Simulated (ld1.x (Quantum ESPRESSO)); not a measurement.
**A TM potential for Br, from input to tests**

Task: generate the file, and judge it by its errors in other configurations, its logarithmic derivatives, its ghosts and its cutoff.

The numbers are computed with ld1.x (Quantum ESPRESSO) 7.5 (LDA (PW92), scalar-relativistic, spin-unpolarised reference atom).

### Step 1. Settings

Typed settings, in words:

| Item | Value |
| --- | --- |
| element | bromine (Br, Z = 35) |
| type | norm-conserving Troullier–Martins (Kleinman–Bylander form) |
| frozen core | [Ar] |
| valence charge | 17 |
| reference configuration | 3d10 4s2 4p5 |
| partial waves | 4s (bound): rc 1.30 bohr; 4p (bound): rc 1.40 bohr; 3d (bound): rc 1.05 bohr |
| local potential | all-electron potential smoothed inside 1.10 bohr (lloc = -1) |
| core correction | a·sin(br)/r model core inside 0.85 bohr |

The nodes and maxima of the atom's own shells, from an earlier all-electron run, set the scale for the radii.

All-electron outer shells of the reference configuration (LDA (PW92), scalar-relativistic, ld1.x):

```
shell  level (eV)  outermost node (bohr)  outermost maximum (bohr)
   3s     -237.19                   0.23                      0.48
   3p     -173.21                   0.21                      0.48
   3d      -67.00                      –                      0.43
   4s      -20.32                   0.67                      1.41
   4p       -8.00                   0.70                      1.66
```

### Step 2. The generation run

Contents of Br.in:

```
 &input
   title='Br', zed=35., rel=1, dft='PW', iswitch=3,
   config='[Ar] 3d10 4s2 4p5',
   nld=3, rlderiv=1.55, eminld=-7.0, emaxld=5.0, deld=0.02
 /
 &inputp
   pseudotype=2, tm=.true., lloc=-1, rcloc=1.10,
   nlcc=.true., rcore=0.85,
   file_pseudopw='Br.UPF', file_wfcaegen='ae.wfc', file_wfcncgen='nc.wfc', file_beta='beta', file_chi='chi'
 /
3
4S  1  0   2.00   0.00  1.30  1.30  0.0
4P  2  1   5.00   0.00  1.40  1.40  0.0
3D  3  2  10.00   0.00  1.05  1.05  0.0
 &test
   configts(1)='3d10 4s2 4p5'
 /
```

On the command line:

```bash
ld1.x < Br.in > Br.out
```

Output in Br.out (without the banner and most projector matrices):

```text
     Program LD1 v.7.5
     --------------------------- All-electron run ----------------------------

     Br
     scalar relativistic calculation

     atomic number is 35.00
     dft =PW   lsd =0 sic =0 latt =0  beta=0.20 tr2=1.0E-14
     Exchange-correlation= PW
                           (   1   4   0   0   0   0   0)
     mesh =1213 r(mesh) =  98.95369 a.u. xmin = -7.00 dx = 0.01250
     1 Ry =  13.60569312 eV, c = 137.03599908

     n l     nl                  e(Ry)          e(Ha)          e(eV)
     1 0     1S 1( 2.00)      -977.2323      -488.6162    -13295.9230
     2 0     2S 1( 2.00)      -127.1924       -63.5962     -1730.5412
     2 1     2P 1( 6.00)      -112.2948       -56.1474     -1527.8491
     3 0     3S 1( 2.00)       -17.4334        -8.7167      -237.1933
     3 1     3P 1( 6.00)       -12.7305        -6.3652      -173.2070
     3 2     3D 1(10.00)        -4.9243        -2.4621       -66.9981
     4 0     4S 1( 2.00)        -1.4935        -0.7467       -20.3201
     4 1     4P 1( 5.00)        -0.5882        -0.2941        -8.0025

     final scf error:  6.0E-15 reached in  28 iterations

     Etot =   -5206.230783 Ry,   -2603.115391 Ha,  -70834.378358 eV

     Ekin =    5317.037020 Ry,    2658.518510 Ha,   72341.974020 eV
     Encl =  -12560.636766 Ry,   -6280.318383 Ha, -170896.169273 eV
     Eh   =    2214.854159 Ry,    1107.427080 Ha,   30134.626002 eV
     Exc  =    -177.485196 Ry,     -88.742598 Ha,   -2414.809107 eV

     normalization and overlap integrals

     s(1S/1S) =  1.000000  <r> =   0.0428  <r2> =    0.0025  r(max) =   0.0279
     s(2S/2S) =  1.000000  <r> =   0.1898  <r2> =    0.0425  r(max) =   0.1604
     s(2P/2P) =  1.000000  <r> =   0.1656  <r2> =    0.0336  r(max) =   0.1280
     s(3S/3S) =  1.000000  <r> =   0.5526  <r2> =    0.3514  r(max) =   0.4817
     s(3P/3P) =  1.000000  <r> =   0.5649  <r2> =    0.3742  r(max) =   0.4817
     s(3D/3D) =  1.000000  <r> =   0.5909  <r2> =    0.4336  r(max) =   0.4305
     s(4S/4S) =  1.000000  <r> =   1.6697  <r2> =    3.2053  r(max) =   1.4115
     s(4P/4P) =  1.000000  <r> =   2.1027  <r2> =    5.2238  r(max) =   1.6606

     ------------------------ End of All-electron run ------------------------

     --------------------- Generating NC pseudopotential ---------------------

      Generating local potential from pseudized AE potential:
      Matching radius rcloc =   1.1000

      Local pseudo, rcloc= 1.099 Estimated cut-off energy=    20.33 Ry

      Computing core charge for nlcc:

       r > 0.86 : true rho core
       r < 0.86 : rho core = a sin(br)/r    a=  12.07  b=   3.13

      Integrated core pseudo-charge :   4.30

      Wfc   4S  rcut= 1.310  Using Troullier-Martins method

      Wfc   4P  rcut= 1.411  Using Troullier-Martins method

      Wfc   3D  rcut= 1.046  Using Troullier-Martins method

     ------------------- End of pseudopotential generation -------------------

     [... the all-electron block is printed once more ...]


     Computing logarithmic derivative in   1.55026
     Computing logarithmic derivative in   1.55026
     Computing the partial wave expansion
     R is outside the sphere for l=    0 j= 0.00
     R is outside the sphere for l=    1 j= 0.00
     R is outside the sphere for l=    2 j= 0.00

     ---------------------- Testing the pseudopotential ----------------------

     Br
     scalar relativistic calculation

     atomic number is 35.00   valence charge is 17.00
     dft =PW   lsd =0 sic =0 latt =0  beta=0.20 tr2=1.0E-14
     mesh =1213 r(mesh) =  98.95369 xmin = -7.00 dx = 0.01250

     n l     nl             e AE (Ry)        e PS (Ry)    De AE-PS (Ry)
     3 2     3D   1(10.00)       -4.92427       -4.92429        0.00003
     1 0     4S   1( 2.00)       -1.49350       -1.49351        0.00001
     2 1     4P   1( 5.00)       -0.58817       -0.58817       -0.00000

     eps = 3.6E-15  iter =  6

     Etot =   -5206.230783 Ry,   -2603.115391 Ha,  -70834.378358 eV
     Etotps =  -306.658764 Ry,    -153.329382 Ha,   -4172.305041 eV

     Ekin =     331.965393 Ry,     165.982696 Ha,    4516.619258 eV
     Encl =    -670.894610 Ry,    -335.447305 Ha,   -9127.986184 eV
     Ehrt =     250.996578 Ry,     125.498289 Ha,    3414.982409 eV
     Ecxc =     -43.043526 Ry,     -21.521763 Ha,    -585.637000 eV
     (Ecc =      -7.234951 Ry,      -3.617475 Ha,     -98.436519 eV)
     Epseu=    -175.682599 Ry,     -87.841299 Ha,   -2390.283525 eV

     ---------------------- End of pseudopotential test ----------------------
```

Wall time 1.6 s (1 thread of Neoverse-V2, shared host). (Generation and the later configuration tests together.)

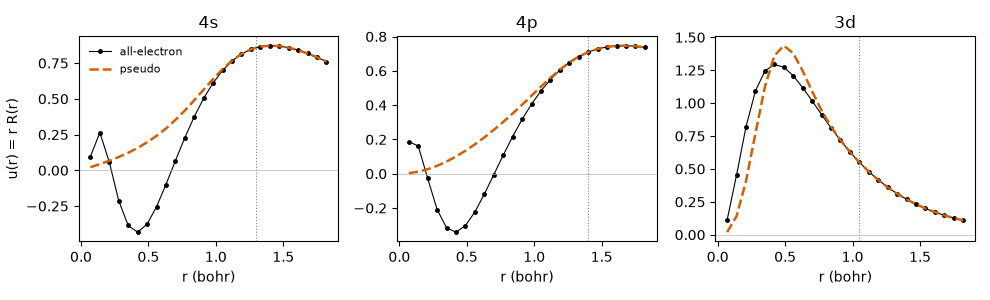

Bound waves of the atom and their pseudo partners (4s, 4p, 3d), with the matching radii dotted. The curves join 26 sampled radii, too few to resolve the innermost nodes.

### Step 3. Transferability test

Contents of Br.test.in:

```
 &input
   title='Br', zed=35., rel=1, dft='PW', iswitch=2,
   config='[Ar] 3d10 4s2 4p5'
 /
 &test
   file_pseudo='Br.UPF', nconf=10,
   configts(1)='3d10 4s2 4p5',
   configts(2)='3d10 4s2 4p4',
   configts(3)='3d10 4s2 4p3',
   configts(4)='3d10 4s2 4p2',
   configts(5)='3d10 4s2 4p1',
   configts(6)='3d10 4s2 4p4.5',
   configts(7)='3d9 4s2 4p5',
   configts(8)='3d10 4s2 4p5.3',
   configts(9)='3d10 4s2 4p5', lsdts(9)=1,
   configts(10)='3d10 4s2 4p4', lsdts(10)=1
 /
```

On the command line:

```bash
ld1.x < Br.test.in > Br.test.out
```

Br.test.out, the pseudopotential blocks, each with the warnings that came before it:

```text
     ---------------------- Testing the pseudopotential ----------------------

     Br
     scalar relativistic calculation

     atomic number is 35.00   valence charge is 17.00
     dft =PW   lsd =0 sic =0 latt =0  beta=0.20 tr2=1.0E-14
     mesh =1213 r(mesh) =  98.95369 xmin = -7.00 dx = 0.01250

     n l     nl             e AE (Ry)        e PS (Ry)    De AE-PS (Ry)
     3 2     3D   1(10.00)       -4.92427       -4.92429        0.00003
     1 0     4S   1( 2.00)       -1.49350       -1.49351        0.00001
     2 1     4P   1( 5.00)       -0.58817       -0.58817       -0.00000

     eps = 3.8E-16  iter =  6

     Etot =   -5206.230783 Ry,   -2603.115391 Ha,  -70834.378358 eV
     Etotps =  -306.658765 Ry,    -153.329383 Ha,   -4172.305056 eV

     Ekin =     331.965391 Ry,     165.982696 Ha,    4516.619242 eV
     Encl =    -670.894612 Ry,    -335.447306 Ha,   -9127.986208 eV
     Ehrt =     250.996579 Ry,     125.498289 Ha,    3414.982427 eV
     Ecxc =     -43.043526 Ry,     -21.521763 Ha,    -585.637002 eV
     (Ecc =      -7.234951 Ry,      -3.617475 Ha,     -98.436519 eV)
     Epseu=    -175.682598 Ry,     -87.841299 Ha,   -2390.283516 eV

     ---------------------- End of pseudopotential test ----------------------

     ---------------------- Testing the pseudopotential ----------------------

     Br
     [...]
     n l     nl             e AE (Ry)        e PS (Ry)    De AE-PS (Ry)
     3 2     3D   1(10.00)       -5.74761       -5.74062       -0.00698  !
     1 0     4S   1( 2.00)       -2.24845       -2.24746       -0.00099
     2 1     4P   1( 4.00)       -1.29595       -1.29534       -0.00060

     eps = 2.2E-15  iter =  9

     Etot =   -5205.297027 Ry,   -2602.648514 Ha,  -70821.673964 eV
     Etotps =  -305.725115 Ry,    -152.862558 Ha,   -4159.602097 eV
     dEtot_ae =       0.933756 Ry
     dEtot_ps =       0.933650 Ry,   Delta E=       0.000105 Ry

     [...]
     ---------------------- End of pseudopotential test ----------------------

     Warning: n=3, l=2 expected 0 nodes, found 1
     ---------------------- Testing the pseudopotential ----------------------

     Br
     [...]
     n l     nl             e AE (Ry)        e PS (Ry)    De AE-PS (Ry)
     3 2     3D   1(10.00)       -6.69413       -6.67734       -0.01679  !
     1 0     4S   1( 2.00)       -3.09203       -3.08957       -0.00246
     2 1     4P   1( 3.00)       -2.08953       -2.08822       -0.00131

     eps = 4.5E-15  iter =  9

     Etot =   -5203.610901 Ry,   -2601.805451 Ha,  -70798.733053 eV
     Etotps =  -304.039669 Ry,    -152.019834 Ha,   -4136.670429 eV
     dEtot_ae =       2.619882 Ry
     dEtot_ps =       2.619097 Ry,   Delta E=       0.000785 Ry

     [...]
     ---------------------- End of pseudopotential test ----------------------

     ---------------------- Testing the pseudopotential ----------------------

     Br
     [...]
     n l     nl             e AE (Ry)        e PS (Ry)    De AE-PS (Ry)
     3 2     3D   1(10.00)       -7.74412       -7.71645       -0.02768  !
     1 0     4S   1( 2.00)       -4.00557       -4.00164       -0.00393
     2 1     4P   1( 2.00)       -2.95190       -2.95059       -0.00130

     eps = 6.1E-15  iter = 19

     Etot =   -5201.095810 Ry,   -2600.547905 Ha,  -70764.513492 eV
     Etotps =  -301.525569 Ry,    -150.762784 Ha,   -4102.464358 eV
     dEtot_ae =       5.134973 Ry
     dEtot_ps =       5.133197 Ry,   Delta E=       0.001776 Ry

     [...]
     ---------------------- End of pseudopotential test ----------------------

     ---------------------- Testing the pseudopotential ----------------------

     Br
     [...]
     n l     nl             e AE (Ry)        e PS (Ry)    De AE-PS (Ry)
     3 2     3D   1(10.00)       -8.88513       -8.84879       -0.03634  !
     1 0     4S   1( 2.00)       -4.97646       -4.97215       -0.00431
     2 1     4P   1( 1.00)       -3.87093       -3.87209        0.00117

     eps = 5.7E-16  iter =  9

     Etot =   -5197.689218 Ry,   -2598.844609 Ha,  -70718.164453 eV
     Etotps =  -298.118796 Ry,    -149.059398 Ha,   -4056.112847 eV
     dEtot_ae =       8.541565 Ry
     dEtot_ps =       8.539970 Ry,   Delta E=       0.001595 Ry

     [...]
     ---------------------- End of pseudopotential test ----------------------

     ---------------------- Testing the pseudopotential ----------------------

     Br
     [...]
     n l     nl             e AE (Ry)        e PS (Ry)    De AE-PS (Ry)
     3 2     3D   1(10.00)       -5.31880       -5.31574       -0.00306
     1 0     4S   1( 2.00)       -1.85826       -1.85784       -0.00041
     2 1     4P   1( 4.50)       -0.92987       -0.92961       -0.00026

     eps = 1.3E-15  iter =  8

     Etot =   -5205.852443 Ry,   -2602.926222 Ha,  -70829.230783 eV
     Etotps =  -306.280415 Ry,    -153.140208 Ha,   -4167.157342 eV
     dEtot_ae =       0.378340 Ry
     dEtot_ps =       0.378350 Ry,   Delta E=      -0.000010 Ry

     [...]
     ---------------------- End of pseudopotential test ----------------------

     BEWARE! Errors in PS-KS equations
     Warning: n=1, l=0 expected 0 nodes, found 1
     Warning: n=2, l=1 expected 0 nodes, found 1
     ---------------------- Testing the pseudopotential ----------------------

     Br
     [...]
     n l     nl             e AE (Ry)        e PS (Ry)    De AE-PS (Ry)
     3 2     3D   1( 9.00)       -6.69386       -0.20679       -6.48706  !
     1 0     4S   1( 2.00)       -2.44630       -0.08691       -2.35940  !
     2 1     4P   1( 5.00)       -1.42970       -0.00742       -1.42228  !

     eps = 2.1E-16  iter = 47

     Etot =   -5200.443782 Ry,   -2600.221891 Ha,  -70755.642201 eV
     Etotps =    -9.307005 Ry,      -4.653502 Ha,    -126.628252 eV
     dEtot_ae =       5.787001 Ry
     dEtot_ps =     297.351761 Ry,   Delta E=    -291.564760 Ry

     [...]
     ---------------------- End of pseudopotential test ----------------------

     ---------------------- Testing the pseudopotential ----------------------

     Br
     [...]
     n l     nl             e AE (Ry)        e PS (Ry)    De AE-PS (Ry)
     3 2     3D   1(10.00)       -4.70623       -4.70768        0.00145
     1 0     4S   1( 2.00)       -1.28899       -1.28918        0.00019
     2 1     4P   1( 5.30)       -0.39674       -0.39683        0.00010

     eps = 6.9E-15  iter =  9

     Etot =   -5206.378215 Ry,   -2603.189107 Ha,  -70836.384275 eV
     Etotps =  -306.806236 Ry,    -153.403118 Ha,   -4174.311498 eV
     dEtot_ae =      -0.147432 Ry
     dEtot_ps =      -0.147471 Ry,   Delta E=       0.000039 Ry

     [...]
     ---------------------- End of pseudopotential test ----------------------

     ---------------------- Testing the pseudopotential ----------------------

     Br
     [...]
     n l     nl             e AE (Ry)        e PS (Ry)    De AE-PS (Ry)
     3 2     3D   1( 5.00)       -4.92703       -4.92644       -0.00059
     1 0     4S   1( 1.00)       -1.51702       -1.51735        0.00032
     2 1     4P   1( 3.00)       -0.61002       -0.61022        0.00020
     3 2     3D   2( 5.00)       -4.91781       -4.91877        0.00096
     1 0     4S   2( 1.00)       -1.46582       -1.46550       -0.00032
     2 1     4P   2( 2.00)       -0.56269       -0.56247       -0.00022

     eps = 9.0E-15  iter =  9

     Etot =   -5206.242598 Ry,   -2603.121299 Ha,  -70834.539110 eV
     Etotps =  -306.670689 Ry,    -153.335344 Ha,   -4172.467279 eV
     dEtot_ae =      -0.011815 Ry
     dEtot_ps =      -0.011923 Ry,   Delta E=       0.000108 Ry

     [...]
     ---------------------- End of pseudopotential test ----------------------

     ---------------------- Testing the pseudopotential ----------------------

     Br
     [...]
     n l     nl             e AE (Ry)        e PS (Ry)    De AE-PS (Ry)
     3 2     3D   1( 5.00)       -5.75076       -5.74309       -0.00767  !
     1 0     4S   1( 1.00)       -2.29768       -2.29746       -0.00022
     2 1     4P   1( 3.00)       -1.34317       -1.34302       -0.00015
     3 2     3D   2( 5.00)       -5.72995       -5.72547       -0.00447
     1 0     4S   2( 1.00)       -2.18086       -2.17918       -0.00168
     2 1     4P   2( 1.00)       -1.23159       -1.23063       -0.00096

     eps = 6.9E-16  iter = 11

     Etot =   -5205.352399 Ry,   -2602.676200 Ha,  -70822.427344 eV
     Etotps =  -305.780908 Ry,    -152.890454 Ha,   -4160.361204 eV
     dEtot_ae =       0.878383 Ry
     dEtot_ps =       0.877857 Ry,   Delta E=       0.000526 Ry

     [...]
     ---------------------- End of pseudopotential test ----------------------
```

1 test gave no usable energy difference (3d9 4s2 4p5).

Energies count from the reference configuration 3d10 4s2 4p5; the error is all-electron less pseudo. Spin-polarised rows fill open shells by Hund's rule and count from the unpolarised reference. A star marks tests that logged a warning.

| valence configuration | charge | ΔE all-electron (eV) | error AE − PS (meV) |
| --- | --- | --- | --- |
| 3d10 4s2 4p4 | +1 | 12.704 | +1.4 |
| 3d10 4s2 4p3 * | +2 | 35.645 | +11 |
| 3d10 4s2 4p2 | +3 | 69.865 | +24 |
| 3d10 4s2 4p1 | +4 | 116.214 | +22 |
| 3d10 4s2 4p4.5 | +0.5 | 5.148 | -0.1 |
| 3d10 4s2 4p5.3 | -0.3 | -2.006 | +0.5 |
| 3d10 4s2 4p5 (spin-polarised) | 0 | -0.161 | +1.5 |
| 3d10 4s2 4p4 (spin-polarised) | +1 | 11.951 | +7.2 |

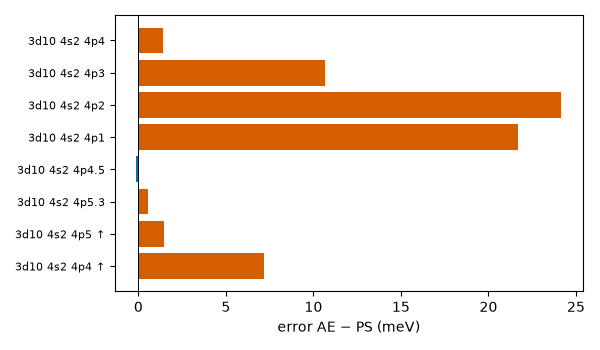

Error of the potential in each test configuration; ↑ marks spin-polarised tests.

### Step 4. Scattering by logarithmic derivatives

Taken from the files of the generation run. The phase is arctan(r·u′/u) with u = r·R, unwrapped, with energies in Ry. A pole is an energy at which the radial function vanishes at the test radius. The pseudo phase is shifted by a multiple of π to meet the all-electron one at the reference energy. Levels narrower than the energy grid can be missing from the poles. The last column is the largest difference on the grid between −1 and +1 Ry.

```tsv
channel	radius (bohr)	reference (Ry)	poles AE	poles PS	window around the reference with phases within 0.05 rad (Ry)	largest difference near zero (rad)
s	1.55	-1.49	4.31	-3.94, 4.42	above -3.3	0.006
p	1.55	-0.59	none	3.93	below 1.8	0.028
d	1.55	-4.92	-4.75	-4.75	below 1.1	0.036
```

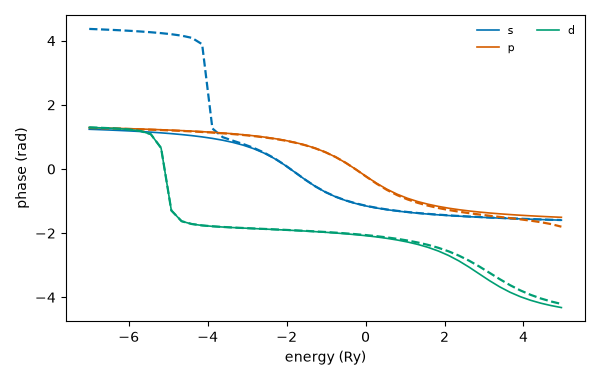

All-electron (solid) and pseudo (dashed) phases against energy.

### Step 5. Cutoff and ghost test in a Bessel basis

A separate test, outside the generator: the pseudo-atom's Hamiltonian at the reference potential is diagonalised in spherical Bessel functions j_l(qr) that vanish at 20 bohr, with q² up to the cutoff.

All-electron valence levels (Ry): 4s -1.4935, 4p -0.5882, 3d -4.9243. The lowest levels of each channel (Ry) by cutoff; the last column sums, over occupied levels, occupation times the distance from the level at 400 Ry. A positive value at high cutoff is not a bound level.

```
cutoff (Ry)     s #1     s #2     p #1     d #1    f #1  Σ f·Δε (mRy)
          8  -1.3923  -0.0325  -0.5748   0.0709  0.1183       50216.8
         15  -1.4550  -0.0333  -0.5804   0.0679  0.1183       50034.5
         25  -1.4969  -0.0443  -0.5862   0.0331  0.1183       49586.9
         40  -2.9058  -1.4848  -0.5869  -0.1940  0.1183       47322.3
         55  -3.7585  -1.4925  -0.5877  -0.5671  0.1183       43572.0
         90  -3.9693  -1.4932  -0.5880  -2.2235  0.1183       27004.7
        120  -3.9721  -1.4934  -0.5881  -3.7208  0.1183       12031.4
        180  -3.9732  -1.4935  -0.5882  -4.8391  0.1183         848.2
        260  -3.9733  -1.4935  -0.5882  -4.9230  0.1183           8.7
        400  -3.9733  -1.4935  -0.5882  -4.9239  0.1183           0.0
```

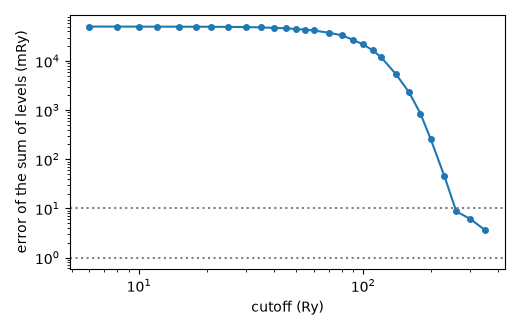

Occupation-weighted error of the valence levels against the cutoff; the dotted lines mark 10 and 1 mRy.

The sum stays within 10 mRy from 260 Ry and within 1 mRy only somewhere over 300 Ry. The sum leaves out empty levels, which can need more. Ghost test: ghost state, bound below the all-electron valence or empty levels of the same l: s at -54.1 eV.

### Step 6. Outcome

| quantity | value |
| --- | --- |
| cutoffs for 10 and 1 mRy, occupied levels | 260 Ry and over 300 Ry |
| bound ghosts | s at -54.06 eV |
| largest test error (AE − PS), unpolarised tests | +24 meV, for 3d10 4s2 4p2 (1 test unsolved) |
| largest phase difference near zero energy, channels read | 0.036 rad |

A bound ghost (s) makes it unfit for use: electrons can fall into a state that the atom doesn't have. By total energies transferability is good where solved: the largest error is 24 meV on 69.9 eV, for 3d10 4s2 4p2. Atomic tests can pass in spite of a ghost, since they solve only for the levels asked. Of the tests 1 gave no usable energy difference, which is a warning in itself. The potential is very hard: the looser tolerance needs 260 Ry. The tighter tolerance needs over 300 Ry, and converged work needs a cutoff nearer that. The slowest occupied level is 3d: taken alone it needs 260 Ry to come within 1 mRy, against 55 Ry for 4s. Of the channels read, d scatters worst near zero energy, by up to 0.04 rad. The pseudo curves have a pole with no partner nearby in the atom's: s at -3.94 Ry. These are tests on the free atom; a crystal test is still owed.
